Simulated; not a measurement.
**Single-point calculation of GeSe2**

The run: single-point calculation of GeSe2 (slab, 3 atoms in the cell). Method and program: DFT, PBE, dispersion d3bj, plane waves, PAW, no spin polarisation.

Figures and captions count atoms from 1; the log counts them from 0 in places.

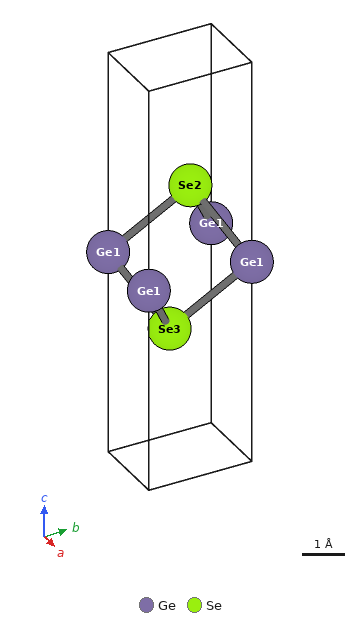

**Figure 1.** The structure (ball-and-stick view of the cell of the calculation, with the vacuum cut short, seen slightly off an axis; atoms are numbered from 1 in the order of the input). An atom can appear more than once, as a periodic image. Near neighbours in the periodic cell (some may lie outside the picture): Ge has 6 Se at 2.57 Å; Se has 3 Ge at 2.57 Å.

**Input file**
```yaml
crystal:
  lattice:
    - [3.5879207745, 0.0, 0.0]
    - [-1.7939603873, 3.1072305375, 0.0]
    - [0.0, 0.0, 32.0]
  atoms:
    - { symbol: Ge, position: [0.0, 0.0, 0.5] }
    - { symbol: Se, position: [0.3333333333, 0.6666666667, 0.5474869107] }
    - { symbol: Se, position: [0.6666666667, 0.3333333333, 0.4525130893] }
  periodic: [true, true, false]
  symmetry: { detect: false }
basis:
  ecutwfc: 420
kpoints:
  mp_grid: { grid: [6, 6, 1] }
hamiltonian:
  xc: pbe
  dispersion: d3bj
scf:
  occupations: { method: gaussian, width: 0.1 }
output:
  forces: true
  eigenvalues: true
  stress: true
```

Machine: 2 threads of Arm Neoverse V2, 24 GiB of memory available, shared host.

Run as:
```bash
dft run input.yaml --threads 2 --pin off --max-ram 5120MiB --backend cpu --events-out ev --progress --plain --runs-dir out
```

**Log**
```
Engine: dft, aarch64-unknown-linux-gnu
Pseudopotentials: kind: paw
Pseudopotential: Ge, paw, valence charge 14, recommended cutoff 420 eV (normal), Ge.paw
Pseudopotential: Se, paw, valence charge 16, recommended cutoff 420 eV (normal), Se.paw
Functional definition: PBE
  parameter kappa = 0.804
  parameter beta = 0.06672455060314922
  exchange = pbe_x(kappa = kappa, mu = beta*pi^2/3)
  correlation = pbe_c(beta = beta)
Crystal: 3 atoms, lattice volume = 356.752 Å³
Basis set: ecut = 420 eV, 6881 PW (Γ), exchange–correlation on 48×48×432 points (8 copies of the dense FFT grid, shifted against one another)
Bands: 28, of which v1, the nominal top of the filled ones, is band 23 counted from 1 (22 counted from 0)
Symmetry: 1 space group operations
k-points: 20 of 36 (time reversal used)
Non-local potential: Ge, projectors of the file, l = 0: 2, l = 1: 2, l = 2: 3, l = 3: 1
Non-local potential: Se, projectors of the file, l = 0: 2, l = 1: 2, l = 2: 3, l = 3: 1
PAW form: soft (Blöchl's): semilocal exchange-correlation on the pseudo side does not see the compensation charge
PAW one-centre angular grid: Ge, 590 points (default); XC on 64 Gauss nodes
PAW one-centre angular grid: Se, 590 points (default); XC on 64 Gauss nodes
Initial density: superposition of atomic densities (neutral atoms: chi_scale 0, normalization atom), corrected by the library's trained network
Initial wavefunctions: pseudopotential atomic-orbital guess
Functional: x = pbe(κ = 0.804, μ = 0.2195149727645171), c = pbe(β = 0.06672455060314922)
SCF iter   1: F=—  HF=-15234.260118 eV  |F-HF|=—  |Δ(HF+E_count)|=         —  Δρ=8.13e-4  dr2=7.94e-3  ethr=1.77e-3  ⟨swp⟩=14.1  Hψ=3490  notcnv=0
preconditioner: auto → LDOS  [insulator: Δε(μ)=0.574 eV  Ē_g=10.038 eV  σ=0.100 eV  W_gap=0.61  n_scr=18 (ndim 8)  ℏωp=7.9 eV  f_vac=0.787  D(μ)=2.59/eV (n_scr^D=10)  ε∞_Penn≈1.6  β→1.0]
SCF iter   2: F=—  HF=-15234.260134 eV  |F-HF|=—  |Δ(HF+E_count)|=   1.68e-5  Δρ=6.62e-4  dr2=3.89e-3  ethr=1.73e-5  ⟨swp⟩=4.2  Hψ=1632  notcnv=0  defer=17
SCF iter   3: F=—  HF=-15234.259308 eV  |F-HF|=—  |Δ(HF+E_count)|=   8.27e-4  Δρ=1.39e-4  dr2=8.16e-5  ethr=8.45e-6  ⟨swp⟩=2.0  Hψ=806  notcnv=0  defer=17
SCF iter   4: F=—  HF=-15234.259395 eV  |F-HF|=—  |Δ(HF+E_count)|=   8.75e-5  Δρ=5.14e-5  dr2=1.03e-5  ethr=1.77e-7  ⟨swp⟩=3.0  Hψ=953  notcnv=0  defer=17
SCF iter   5: F=—  HF=-15234.259400 eV  |F-HF|=—  |Δ(HF+E_count)|=   4.92e-6  Δρ=2.42e-5  dr2=1.68e-6  ethr=2.24e-8  ⟨swp⟩=3.0  Hψ=935  notcnv=0  defer=17
SCF iter   6: F=—  HF=-15234.259401 eV  |F-HF|=—  |Δ(HF+E_count)|=   7.47e-7  Δρ=5.77e-6  dr2=1.34e-7  ethr=3.66e-9  ⟨swp⟩=3.1  Hψ=1125  notcnv=0  defer=17
SCF iter   7: F=-15234.259401 eV  HF=-15234.259401 eV  |F-HF|=4.77e-8  |Δ(HF+E_count)|=   2.68e-7  Δρ=1.86e-6  dr2=7.42e-9  ethr=2.17e-10  ⟨swp⟩=15.1  Hψ=3054  notcnv=0
SCF 1 converged in 7 iterations: F = -15234.259401 eV  dr2 = 7.42e-9
  greatest PAW one-centre occupation: 1.000 electrons in one spin orbital (limit 2), on the Se atom at site 2 (counted from 0), in its partial waves of l = 2
```

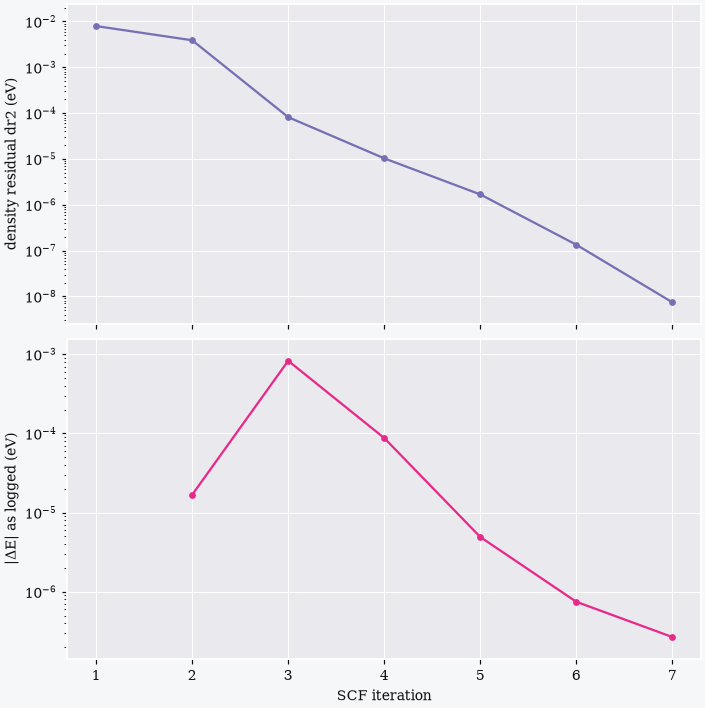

**Figure 2.** Convergence of the self-consistent field: density residual dr2 and size of the energy change against the SCF iteration. The residual falls at every step.

```
SCF converged after 7 iterations
Free energy (F): -15234.259401 eV
Harris-Foulkes:  -15234.259401 eV  (|F-HF|=4.77e-8)
Internal energy: -15234.246530 eV  (E = F + TS)
E sigma→0 (E₀):  -15234.252966 eV
Entropy (-TS):   -0.012871 eV (-4.290 meV/atom)
Fermi energy:    -5.557360 eV
--- Per-component energies (eV) ---
  E_band       = -1537.443043
  E_kinetic    = 347.790431
  E_local      = -117653.046608  (includes V_loc(G=0)·N_el)
  E_nonlocal   = -771.713209
  E_hartree    = 58338.334112
  E_xc         = -283.254825
  E_vxc        = -260.048398  (∫ρ·V_xc dr)
  E_paw        = -5843.749191  (= ΣΔE_a)
  E_vpaw       = 122.912418  (= ΣTr[D̂ρ^β])
  E_aug_tail   = -0.000869  (compensation charges beyond the density's cutoff)
  E_ewald      = 50632.156630
  E_disp       = -0.763000  (pairwise vdW)
  E_smearing   = -0.012871  (= −TS)
  E_closure    = -0.000000  (closes the sum)
  Σ components = -15234.259401   (vs F -15234.259401, Δ=0.00e0)
--- Forces (eV/Å), atoms counted from 1 ---
  atom   1  Ge     0.00000004    -0.00000002    -0.00000905
  atom   2  Se    -0.00000041     0.00000013     0.04673129
  atom   3  Se     0.00000041     0.00000021    -0.04672083
  max |Σ_I F_I| component: 1.41e-6 eV/Å
--- 2D stress c σ (N/m, compression-positive) ---
        0.010074      -0.000000       0.000000
       -0.000000       0.010074       0.000000
        0.000000       0.000000       0.000000
  P = ½ c Tr σ = 0.0101 N/m
--- Band table (eV; the first three rows and the last of 20) ---
  k-point 0: bands = ["-52.7988", "-52.7988", "-52.7988", "-52.7988", "-52.7639", "-52.7639", "-52.7634", "-52.7634", "-52.7514", "-52.7511", "-30.2966", "-30.2966", "-30.2741", "-30.2735", "-30.2735", "-20.2714", "-18.4893", "-12.1959", "-7.2581", "-6.1252", "-6.1252", "-5.6857", "-5.6857", "-4.3025", "-2.3012", "-1.4250", "-1.4250", "-0.4591"]
  k-point 1: bands = ["-52.7988", "-52.7988", "-52.7985", "-52.7985", "-52.7640", "-52.7639", "-52.7636", "-52.7634", "-52.7512", "-52.7510", "-30.3001", "-30.2932", "-30.2759", "-30.2731", "-30.2713", "-19.9377", "-18.2661", "-12.2576", "-8.3423", "-7.2521", "-6.9993", "-6.9468", "-5.5765", "-3.6561", "-1.8397", "-0.8267 (-0.8267°)", "-0.5326", "-0.0691"]
  k-point 2: bands = ["-52.7988", "-52.7988", "-52.7978", "-52.7978", "-52.7642", "-52.7640", "-52.7638", "-52.7635", "-52.7508", "-52.7507", "-30.3081", "-30.2883", "-30.2801", "-30.2703", "-30.2654", "-19.0255", "-17.8090", "-13.0998", "-10.1950", "-8.5144", "-7.9215", "-6.7181", "-5.9125", "-5.0040", "-1.3838", "-0.6167", "-0.1939", "0.5008"]
  k-point 19: bands = ["-52.7988", "-52.7987", "-52.7975", "-52.7975", "-52.7643", "-52.7640", "-52.7639", "-52.7635", "-52.7506", "-52.7505", "-30.3125", "-30.2870", "-30.2820", "-30.2677", "-30.2623", "-18.1297", "-17.8110", "-13.9430", "-10.9080", "-8.4867", "-8.2646", "-6.7853", "-6.1009", "-5.6193", "-1.5865", "-0.5874", "-0.2833", "-0.1156"]
  ° read free of the cell's end (the report's vacuum.weakly_bound_levels)
```

**Results in brief**

| quantity | value |
| --- | --- |
| outcome | converged |
| electrons treated | 46 |
| free energy | −15234.2594 eV |
| Fermi energy | −5.557 eV |
| gap on the k-point mesh | none (metallic) |
| largest force (length of the vector) | 0.047 eV/Å |
| wall time | 7.1 s (CPU time 14 s) |
| peak memory | 0.54 GiB |

Settings chosen away from the usual ones: crystal.symmetry set to {"detect": false}; kpoints.mp_grid.grid set to [6, 6, 1] (from [12, 12, 1]). These settings are looser than, or depart from, a standard set-up, so the numbers are not reference values for this system.
